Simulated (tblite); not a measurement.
Geometry relaxation of CH9O2Si3

The run: geometry relaxation of CH9O2Si3, multiplicity 2. Method and program: GFN2-xTB geometry optimisation, gas phase (tblite 0.8.0).

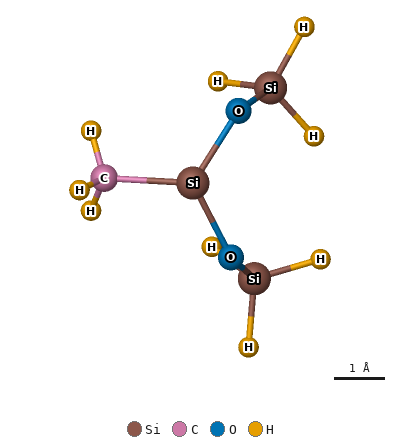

**Figure 1.** The structure as given in the input (ball-and-stick view, seen at a tilt).

### Input file
```
{"job": {"kind": "relax", "xc": "GFN2-xTB", "basis": "xTB"}, "charge": 0, "multiplicity": 2}
Si    -0.120648    -1.470170     0.191975
C      0.589031    -1.811057    -1.463121
O     -1.873938    -1.265923     0.270805
Si    -2.723418     0.281355    -0.002019
O      0.825055    -0.387871     1.229454
Si     0.850982     1.385366     1.135355
H      1.109484    -2.702432    -1.441174
H      1.234376    -1.043183    -1.727420
H     -0.169000    -1.869328    -2.178121
H     -4.127158     0.067860     0.139423
H     -2.433545     0.742955    -1.308582
H     -2.293082     1.238651     0.930508
H     -0.133728     1.919339     2.013277
H      2.129141     1.840056     1.520212
H      0.592943     1.761256    -0.192675
```

The first line tells a small driver script what to run in tblite; the rest is the geometry in Å.

Hardware: 1 CPU thread, shared host.

Launched with:
```bash
OMP_NUM_THREADS=1 python <driver script> task.json out
```

### The program's output
```
step      E/eV     max force
  0    -548.11903    4.267
  1    -548.93855    2.312
  2    -549.32214    1.061
  3    -549.38981    0.757
  4    -549.52292    0.924
  5    -549.56771    0.576
  6    -549.60334    0.440
  7    -549.62424    0.586
  8    -549.66626    0.697
  9    -549.68475    0.463
 10    -549.69688    0.260
 11    -549.70610    0.267
 12    -549.71700    0.351
 13    -549.72495    0.301
 14    -549.73141    0.184
 15    -549.73735    0.196
 16    -549.74267    0.223
 17    -549.74661    0.203
 18    -549.74936    0.117
 19    -549.75132    0.129
 20    -549.75289    0.110
 21    -549.75424    0.089
 22    -549.75568    0.090
 23    -549.75759    0.101
 24    -549.76004    0.118
 25    -549.76275    0.111
 26    -549.76547    0.140
 27    -549.76822    0.158
 28    -549.77094    0.145
 29    -549.77355    0.132
 30    -549.77622    0.148
 31    -549.77919    0.201
 32    -549.78236    0.204
 33    -549.78475    0.128
 34    -549.78564    0.048
 35    -549.78590    0.040
 36    -549.78616    0.043
 37    -549.78651    0.059
 38    -549.78689    0.052
 39    -549.78720    0.033
 40    -549.78737    0.031
 41    -549.78747    0.026
 42    -549.78756    0.022
 43    -549.78767    0.027
 44    -549.78779    0.024
 45    -549.78792    0.026
 46    -549.78806    0.032
 47    -549.78818    0.035
 48    -549.78832    0.034
 49    -549.78847    0.029
 50    -549.78866    0.030
 51    -549.78885    0.038
 52    -549.78904    0.046
 53    -549.78924    0.050
 54    -549.78951    0.048
 55    -549.78988    0.046
 56    -549.79027    0.047
 57    -549.79058    0.038
 58    -549.79083    0.038
 59    -549.79111    0.043
 60    -549.79153    0.051
 61    -549.79225    0.076
 62    -549.79324    0.082
 63    -549.79438    0.080
 64    -549.79276    0.297
 65    -549.79592    0.057
 66    -549.79634    0.052
 67    -549.79686    0.086
 68    -549.79716    0.035
 69    -549.79741    0.033
 70    -549.79844    0.062
 71    -549.79930    0.105
 72    -549.80045    0.054
 73    -549.80115    0.054
 74    -549.80165    0.056
 75    -549.80224    0.066
 76    -549.80300    0.084
 77    -549.80378    0.086
 78    -549.80465    0.109
 79    -549.80575    0.097
 80    -549.80720    0.103
 81    -549.80814    0.085
 82    -549.80913    0.073
 83    -549.80931    0.101
 84    -549.80986    0.045
 85    -549.81008    0.040
 86    -549.81042    0.040
 87    -549.81074    0.037
 88    -549.81096    0.032
 89    -549.81112    0.023
 90    -549.81119    0.020
 91    -549.81123    0.017
 92    -549.81126    0.013
 93    -549.81129    0.019
 94    -549.81133    0.025
 95    -549.81137    0.026
 96    -549.81143    0.023
 97    -549.81149    0.015
 98    -549.81155    0.018
 99    -549.81159    0.019
100    -549.81163    0.018
101    -549.81169    0.018
102    -549.81177    0.022
103    -549.81186    0.027
104    -549.81196    0.029
105    -549.81207    0.025
106    -549.81218    0.033
107    -549.81232    0.034
108    -549.81245    0.027
109    -549.81255    0.023
110    -549.81263    0.020
111    -549.81270    0.026
112    -549.81275    0.032
113    -549.81281    0.017
114    -549.81285    0.015
115    -549.81287    0.014
116    -549.81289    0.015
117    -549.81291    0.016
118    -549.81295    0.013
119    -549.81298    0.014
120    -549.81301    0.016
121    -549.81305    0.015
122    -549.81310    0.018
123    -549.81315    0.016
124    -549.81320    0.014
125    -549.81324    0.014
126    -549.81327    0.010
127    -549.81329    0.008
128    -549.81330    0.009
129    -549.81331    0.008
130    -549.81332    0.008
```

### Trajectory as extended XYZ (Å, eV, eV/Å), 7 of the 27 frames kept, from step=0 to step=130
```
15
Properties=species:S:1:pos:R:3:forces:R:3 step=0 energy=-548.11903
Si   -0.1206   -1.4702    0.1920   -1.6830   0.9340   3.8080
C     0.5890   -1.8111   -1.4631   -0.5950   0.5900   0.2490
O    -1.8739   -1.2659    0.2708    1.4290   2.6220  -0.7380
Si   -2.7234    0.2814   -0.0020    0.9730  -2.9570   0.4090
O     0.8251   -0.3879    1.2295   -1.5880   1.4090  -2.0590
Si    0.8510    1.3854    1.1354   -0.1700  -3.1380   0.7060
H     1.1095   -2.7024   -1.4412    1.0620  -1.7410  -0.0760
H     1.2344   -1.0432   -1.7274    1.3200   1.4090  -0.6050
H    -0.1690   -1.8693   -2.1781   -1.1880  -0.1760  -1.1600
H    -4.1272    0.0679    0.1394   -0.5860  -0.4510   0.0960
H    -2.4335    0.7430   -1.3086    0.3120   0.2120  -1.0630
H    -2.2931    1.2387    0.9305    0.4790   0.7720   0.9360
H    -0.1337    1.9193    2.0133   -0.5850   0.1530   0.5340
H     2.1291    1.8401    1.5202    1.1090   0.0590   0.3280
H     0.5929    1.7613   -0.1927   -0.2900   0.3020  -1.3660
15
Properties=species:S:1:pos:R:3:forces:R:3 step=20 energy=-549.75289
Si   -0.1642   -1.4843    0.3555   -0.0060   0.0120  -0.0470
C     0.5579   -1.8087   -1.3832    0.0060  -0.0210   0.0400
O    -1.7119   -1.0025    0.1931   -0.0620   0.0900  -0.0040
Si   -2.6756    0.2861   -0.0335   -0.0480  -0.0130   0.0050
O     0.6732   -0.2619    1.0285    0.0200   0.1050   0.0220
Si    0.8320    1.3537    1.0911    0.0390   0.0050   0.0300
H     1.1328   -2.7281   -1.4277   -0.0140   0.0440  -0.0410
H     1.2130   -0.9824   -1.6538   -0.0220  -0.0570  -0.0180
H    -0.2486   -1.8696   -2.1085    0.0440  -0.0340   0.0040
H    -4.0073   -0.2767    0.1623    0.0080  -0.0150  -0.0340
H    -2.4470    0.7979   -1.3888   -0.0240  -0.0400   0.0080
H    -2.3654    1.3317    0.9421   -0.0410  -0.0400  -0.0120
H    -0.1258    1.8829    2.0609    0.0530  -0.0180   0.0290
H     2.2184    1.5182    1.5136    0.0170   0.0010  -0.0120
H     0.5750    1.9307   -0.2337    0.0300  -0.0170   0.0300
15
Properties=species:S:1:pos:R:3:forces:R:3 step=45 energy=-549.78792
Si   -0.1739   -1.3876    0.3374    0.0080  -0.0130   0.0110
C     0.5447   -1.8384   -1.3717    0.0020  -0.0140   0.0010
O    -1.7097   -0.8849    0.1512    0.0020  -0.0130   0.0020
Si   -2.8308    0.2571   -0.1027    0.0030   0.0090  -0.0040
O     0.7083   -0.1779    0.9738   -0.0050   0.0100  -0.0020
Si    0.9966    1.4066    1.1625   -0.0060   0.0040   0.0040
H     1.1540   -2.7346   -1.3420    0.0180  -0.0010   0.0110
H     1.1671   -1.0225   -1.7319   -0.0210   0.0000  -0.0160
H    -0.2613   -2.0049   -2.0792   -0.0010   0.0030  -0.0080
H    -4.0863   -0.4752    0.0294   -0.0080  -0.0040  -0.0060
H    -2.6336    0.7904   -1.4523   -0.0020   0.0060  -0.0100
H    -2.6827    1.3117    0.8977    0.0120   0.0130   0.0170
H     0.1439    1.8954    2.2450    0.0050  -0.0080  -0.0050
H     2.4195    1.4458    1.4920   -0.0170   0.0020  -0.0070
H     0.7009    2.1059   -0.0912    0.0090   0.0050   0.0120
15
Properties=species:S:1:pos:R:3:forces:R:3 step=65 energy=-549.79592
Si   -0.1830   -1.3743    0.3082   -0.0050  -0.0120  -0.0110
C     0.5336   -1.8876   -1.3826    0.0050  -0.0040   0.0080
O    -1.7301   -0.9104    0.1082    0.0220   0.0100   0.0000
Si   -2.8130    0.2753   -0.1109   -0.0300   0.0000  -0.0020
O     0.6795   -0.1265    0.8942   -0.0030  -0.0570  -0.0020
Si    0.9879    1.4355    1.1888    0.0150  -0.0030   0.0280
H     1.2947   -2.6522   -1.2783    0.0280  -0.0030  -0.0190
H     0.9851   -1.0280   -1.8726   -0.0020   0.0220   0.0060
H    -0.2507   -2.2749   -2.0243   -0.0140  -0.0200   0.0200
H    -4.0889   -0.4287   -0.0055    0.0240   0.0230  -0.0010
H    -2.5991    0.8545   -1.4385   -0.0040   0.0000  -0.0200
H    -2.6196    1.2893    0.9230   -0.0180   0.0170   0.0240
H     0.1560    1.8618    2.3129    0.0000  -0.0090   0.0010
H     2.4146    1.4322    1.5037   -0.0080   0.0190   0.0000
H     0.6894    2.2211   -0.0085   -0.0100   0.0170  -0.0340
15
Properties=species:S:1:pos:R:3:forces:R:3 step=85 energy=-549.81008
Si   -0.1750   -1.3800    0.2781   -0.0160  -0.0160   0.0020
C     0.5361   -1.9513   -1.3943   -0.0320  -0.0100  -0.0020
O    -1.6972   -0.8444    0.0599   -0.0130   0.0040  -0.0040
Si   -2.7691    0.3594   -0.1132   -0.0180   0.0040   0.0070
O     0.7304   -0.1571    0.8535    0.0070  -0.0100  -0.0060
Si    0.9459    1.4094    1.2090    0.0100  -0.0140   0.0100
H     1.5125   -2.4095   -1.2774   -0.0180   0.0180   0.0130
H     0.6388   -1.0957   -2.0593    0.0020   0.0040  -0.0130
H    -0.1258   -2.6721   -1.8646    0.0260   0.0240   0.0180
H    -4.0602   -0.3159   -0.0264    0.0060  -0.0310  -0.0200
H    -2.5484    0.9789   -1.4218    0.0070   0.0000   0.0010
H    -2.5940    1.3338    0.9629    0.0330   0.0050   0.0010
H     0.0968    1.7328    2.3560    0.0270   0.0070  -0.0140
H     2.3740    1.4716    1.5087   -0.0110   0.0160   0.0100
H     0.5917    2.2271    0.0468   -0.0080   0.0000  -0.0030
15
Properties=species:S:1:pos:R:3:forces:R:3 step=110 energy=-549.81263
Si   -0.1904   -1.3862    0.2897   -0.0020  -0.0090  -0.0090
C     0.5204   -1.9430   -1.3867    0.0110   0.0110  -0.0030
O    -1.7105   -0.8509    0.0596    0.0000   0.0030   0.0070
Si   -2.7659    0.3648   -0.1286    0.0030   0.0070   0.0080
O     0.7196   -0.1722    0.8775   -0.0140   0.0010  -0.0030
Si    0.9526    1.3964    1.2144    0.0100  -0.0080   0.0090
H     1.5457   -2.2817   -1.2871    0.0020  -0.0070   0.0180
H     0.5067   -1.1091   -2.0868   -0.0150   0.0000  -0.0020
H    -0.0675   -2.7517   -1.8070    0.0010   0.0100  -0.0030
H    -4.0585   -0.3131   -0.0903    0.0100   0.0060  -0.0040
H    -2.5081    1.0064   -1.4204    0.0020  -0.0100  -0.0030
H    -2.5879    1.3240    0.9614   -0.0090  -0.0040   0.0030
H     0.1480    1.7368    2.3877    0.0010  -0.0060  -0.0140
H     2.3874    1.4608    1.4771    0.0060   0.0050  -0.0030
H     0.5650    2.2056    0.0573   -0.0060   0.0030  -0.0020
15
Properties=species:S:1:pos:R:3:forces:R:3 step=130 energy=-549.81332
Si   -0.2019   -1.3958    0.3008    0.0030  -0.0040   0.0010
C     0.5170   -1.9262   -1.3804    0.0030   0.0020  -0.0020
O    -1.7241   -0.8607    0.0893   -0.0020  -0.0030  -0.0020
Si   -2.7662    0.3617   -0.1296    0.0010   0.0020  -0.0030
O     0.7081   -0.1846    0.8939    0.0020   0.0010   0.0030
Si    0.9594    1.3855    1.2070   -0.0010   0.0050  -0.0060
H     1.5510   -2.2365   -1.2794    0.0030  -0.0040   0.0020
H     0.4788   -1.0895   -2.0760   -0.0020   0.0060  -0.0010
H    -0.0467   -2.7482   -1.8072   -0.0070  -0.0030   0.0020
H    -4.0623   -0.3089   -0.1226   -0.0020  -0.0020  -0.0030
H    -2.4725    0.9935   -1.4186   -0.0010   0.0010   0.0000
H    -2.6131    1.3220    0.9623    0.0010   0.0010   0.0040
H     0.1731    1.7411    2.3870   -0.0020   0.0010   0.0030
H     2.3990    1.4468    1.4430    0.0050   0.0010   0.0000
H     0.5570    2.1868    0.0485   -0.0010  -0.0040   0.0020
```

### Key numbers

| quantity | value |
| --- | --- |
| outcome | converged |
| total energy | −549.8133 eV |
| wall time | 4.1 s |
| peak memory | 0.18 GiB |

Hardware used: one thread of Arm Neoverse V1. The machine was shared with other jobs.
